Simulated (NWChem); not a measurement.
Energy and gradient calculation of SnH5 (charge −1)

The run: energy and gradient calculation of SnH5, charge −1, SMILES [H][Sn-]([H])([H])([H])[H]. Method and program: HF/def2-SVP, RHF, core potentials def2-SVP (NWChem 7.3.0).

The geometry comes from this level: GFN2-xTB.

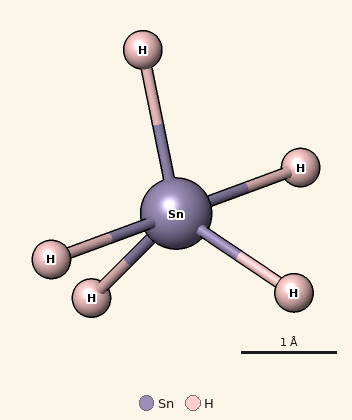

Fig. 1: The structure (ball-and-stick view, seen at a tilt). Sticks mark near contacts.

**Input file**
```
start h5sn
memory total 2200 mb
charge -1
geometry units angstroms noautosym nocenter noautoz
 Sn       0.000450      -0.001410       0.000420
 H       -0.020070      -0.006290       1.885790
 H        0.020250       0.010720      -1.888030
 H        1.782780       0.010780       0.018860
 H       -0.902470       1.535970      -0.003420
 H       -0.880950      -1.549760      -0.013620
end
basis spherical bse
 * library def2-SVP
end
ecp bse
 Sn library def2-SVP
end
scf
 thresh 1e-08
 maxiter 80
 noprint "final vectors analysis"
end
task scf gradient
```

Machine: 1 thread of Intel Xeon (Granite Rapids), 16 GiB of memory available, shared host.

Command:
```bash
nwchem h5sn.nw > h5sn.out
```

**The program's output**
```
Northwest Computational Chemistry Package (NWChem) 7.3.0
             --------------------------------------------------------

           Job information
           ---------------

    nwchem branch   = 7.3.0
    use scalapack   = T
    input           = h5sn.nw
    prefix          = h5sn.
    data base       = ./h5sn.db
    status          = startup
    nproc           =        1

           Memory information
           ------------------

    heap     =     72089596 doubles =      550.0 Mbytes
    stack    =     72089601 doubles =      550.0 Mbytes
    global   =    144179200 doubles =     1100.0 Mbytes (distinct from heap & stack)
    total    =    288358397 doubles =     2200.0 Mbytes
    verify   = yes
    hardfail = no

           Directory information
           ---------------------

  0 permanent = .
  0 scratch   = .

                                NWChem Input Module
                                -------------------

 Scaling coordinates for geometry "geometry" by  1.889725989
 (inverse scale =  0.529177249)

                             Geometry "geometry" -> ""
                             -------------------------

 Output coordinates in angstroms (scale by  1.889725989 to convert to a.u.)

  No.       Tag          Charge          X              Y              Z
 ---- ---------------- ---------- -------------- -------------- --------------
    1 Sn                  50.0000     0.00045000    -0.00141000     0.00042000
    2 H                    1.0000    -0.02007000    -0.00629000     1.88579000
    3 H                    1.0000     0.02025000     0.01072000    -1.88803000
    4 H                    1.0000     1.78278000     0.01078000     0.01886000
    5 H                    1.0000    -0.90247000     1.53597000    -0.00342000
    6 H                    1.0000    -0.88095000    -1.54976000    -0.01362000

      Atomic Mass
      -----------

      Sn               117.901800
      H                  1.007825

 Effective nuclear repulsion energy (a.u.)      74.4548442939

            Nuclear Dipole moment (a.u.)
            ----------------------------
        X                 Y               Z
 ---------------- ---------------- ----------------
     0.0416495608    -0.1305422713     0.0388905608

            XYZ format geometry
            -------------------
     6
 geometry
 Sn                    0.00045000    -0.00141000     0.00042000
 H                    -0.02007000    -0.00629000     1.88579000
 H                     0.02025000     0.01072000    -1.88803000
 H                     1.78278000     0.01078000     0.01886000
 H                    -0.90247000     1.53597000    -0.00342000
 H                    -0.88095000    -1.54976000    -0.01362000

 ==============================================================================
                                internuclear distances
 ------------------------------------------------------------------------------
       center one      |      center two      | atomic units |  angstroms
 ------------------------------------------------------------------------------
    4 H                |   1 Sn               |     3.36837  |     1.78247
    5 H                |   1 Sn               |     3.36924  |     1.78292
    6 H                |   1 Sn               |     3.36692  |     1.78170
 ------------------------------------------------------------------------------
                         number of included internuclear distances:          3
 ==============================================================================

 ==============================================================================
                                 internuclear angles
 ------------------------------------------------------------------------------
        center 1       |       center 2       |       center 3       |  degrees
 ------------------------------------------------------------------------------
    4 H                |   1 Sn               |   5 H                |   120.03
    4 H                |   1 Sn               |   6 H                |   120.05
    5 H                |   1 Sn               |   6 H                |   119.92
 ------------------------------------------------------------------------------
                            number of included internuclear angles:          3
 ==============================================================================

 Summary of "ao basis" -> "" (spherical)
 ------------------------------------------------------------------------------
       Tag                 Description            Shells   Functions and Types
 ---------------- ------------------------------  ------  ---------------------
 *                          def2-SVP                  on all atoms

                 ECP       "ecp basis" -> "" (cartesian)
                -----
  [basis functions not shown]

                      Basis "ao basis" -> "ao basis" (spherical)
                      -----
  [basis functions not shown]

 Summary of "ao basis" -> "ao basis" (spherical)
 ------------------------------------------------------------------------------
       Tag                 Description            Shells   Functions and Types
 ---------------- ------------------------------  ------  ---------------------
 Sn                         def2-SVP                10       26   4s4p2d
 H                          def2-SVP                 3        5   2s1p

                                 NWChem SCF Module
                                 -----------------

  ao basis        = "ao basis"
  functions       =    51
  atoms           =     6
  closed shells   =    14
  open shells     =     0
  charge          =  -1.00
  wavefunction    = RHF
  input vectors   = atomic
  output vectors  = ./h5sn.movecs
  use symmetry    = F
  symmetry adapt  = F

 Summary of "ao basis" -> "ao basis" (spherical)
 ------------------------------------------------------------------------------
       Tag                 Description            Shells   Functions and Types
 ---------------- ------------------------------  ------  ---------------------
 Sn                         def2-SVP                10       26   4s4p2d
 H                          def2-SVP                 3        5   2s1p

 Forming initial guess at       0.0s

      Superposition of Atomic Density Guess
      -------------------------------------

 Sum of atomic energies:        -251.59213805

 Renormalizing density from      27.00 to     28

      Non-variational initial energy
      ------------------------------

 Total energy =    -217.480815
 1-e energy   =    -462.190290
 2-e energy   =     210.897860
 HOMO         =       0.064821
 LUMO         =       0.344991

 Starting SCF solution at       0.1s

 ----------------------------------------------
         Quadratically convergent ROHF

 Convergence threshold     :          1.000E-08
 Maximum no. of iterations :           80
 Final Fock-matrix accuracy:          1.000E-10
 ----------------------------------------------

              iter       energy          gnorm     gmax       time
             ----- ------------------- --------- --------- --------
                 1     -215.9669898512  1.89D+00  5.12D-01      0.3
                 2     -216.1359180492  6.60D-01  2.74D-01      0.6
                 3     -216.1482849118  1.47D-01  3.91D-02      0.7
                 4     -216.1492897187  2.41D-03  6.58D-04      1.1
                 5     -216.1492904448  4.97D-06  1.60D-06      1.8
                 6     -216.1492904448  2.31D-10  1.60D-10      2.7

       Final RHF  results
       ------------------

         Total SCF energy =   -216.149290444836
      One-electron energy =   -451.942807764322
      Two-electron energy =    201.981902483643
 Nuclear repulsion energy =     33.811614835842

        Time for solution =      2.6s

             Final eigenvalues
             -----------------

              1
    1   -5.6524
    2   -3.8433
    3   -3.8433
    4   -3.8395
    5   -1.1119
    6   -1.1106
    7   -1.1106
    8   -1.1025
    9   -1.1025
   10   -0.4561
   11   -0.2447
   12   -0.2444
   13   -0.2314
   14   -0.0961
   15    0.3289
   16    0.3292
   17    0.3512
   18    0.4252
   19    0.5432
   20    0.5433
   21    0.5523
   22    0.5539
   23    0.6900
   24    0.6901

 center of mass
 --------------
 x =   0.00080840 y =  -0.00253330 z =   0.00075465

 moments of inertia (a.u.)
 ------------------
          42.765784340403           0.004852747964           0.098508172816
           0.004852747964          42.796015356345           0.057754181980
           0.098508172816           0.057754181980          34.301740074557

  Mulliken analysis of the total density
  --------------------------------------

    Atom       Charge   Shell Charges
 -----------   ------   -------------------------------------------------------
    1 Sn  22    21.29   0.41  1.60  0.81  0.30  2.76  3.25  1.28  0.65  9.79  0.44
    2 H    1     1.42   0.68  0.73  0.00
    3 H    1     1.42   0.68  0.74  0.00
    4 H    1     1.29   0.69  0.60  0.01
    5 H    1     1.29   0.69  0.60  0.01
    6 H    1     1.29   0.69  0.60  0.01

       Multipole analysis of the density wrt the origin
       ------------------------------------------------

     L   x y z        total         open         nuclear
     -   - - -        -----         ----         -------
     0   0 0 0     -1.000000      0.000000     27.000000

     1   1 0 0      0.000833      0.000000      0.017839
     1   0 1 0     -0.005854      0.000000     -0.055936
     1   0 0 1      0.004693      0.000000      0.016667

     2   2 0 0    -27.760067      0.000000     17.032716
     2   1 1 0      0.008423      0.000000     -0.004850
     2   1 0 1      0.075472      0.000000     -0.097733
     2   0 2 0    -27.751225      0.000000     17.002817
     2   0 1 1      0.033400      0.000000     -0.057338
     2   0 0 2    -34.751979      0.000000     25.431042

                              NWChem Gradients Module
                              -----------------------

  wavefunction    =   RHF

                         RHF ENERGY GRADIENTS

    atom               coordinates                        gradient
                 x          y          z           x          y          z
   1 Sn      0.000850  -0.002665   0.000794    0.000089  -0.000474   0.000274
   2 H      -0.037927  -0.011886   3.563626   -0.000068   0.000075   0.000775
   3 H       0.038267   0.020258  -3.567859    0.000005   0.000211  -0.001179
   4 H       3.368966   0.020371   0.035640    0.002709   0.000077   0.000033
   5 H      -1.705421   2.902562  -0.006463   -0.001385   0.002352  -0.000021
   6 H      -1.664754  -2.928622  -0.025738   -0.001350  -0.002242   0.000118

                 ----------------------------------------
                 |  Time  |  1-e(secs)   |  2-e(secs)   |
                 ----------------------------------------
                 |  CPU   |       0.01   |       0.28   |
                 ----------------------------------------
                 |  WALL  |       0.01   |       0.28   |
                 ----------------------------------------

 Task  times  cpu:        3.0s     wall:        3.0s
 Total times  cpu:        3.0s     wall:        3.0s
```

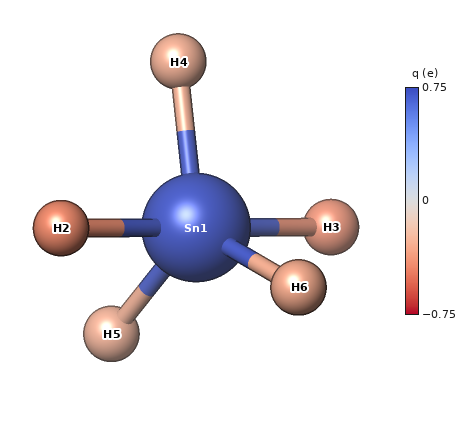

Fig. 2: Mulliken charges, as the colour of each atom (ball-and-stick view, seen at a tilt; atoms are numbered from 1 in the order of the input). By element: Sn +0.71 and H −0.42 to −0.29 e.

**Key numbers**

```json
{"quantity": "outcome", "value": "converged"}
{"quantity": "total energy", "value": "−216.149290 hartree"}
{"quantity": "basis functions", "value": "51"}
{"quantity": "largest force", "value": "0.140 eV/Å"}
{"quantity": "wall time", "value": "3.6 s"}
{"quantity": "peak memory", "value": "0.096 GiB"}
```
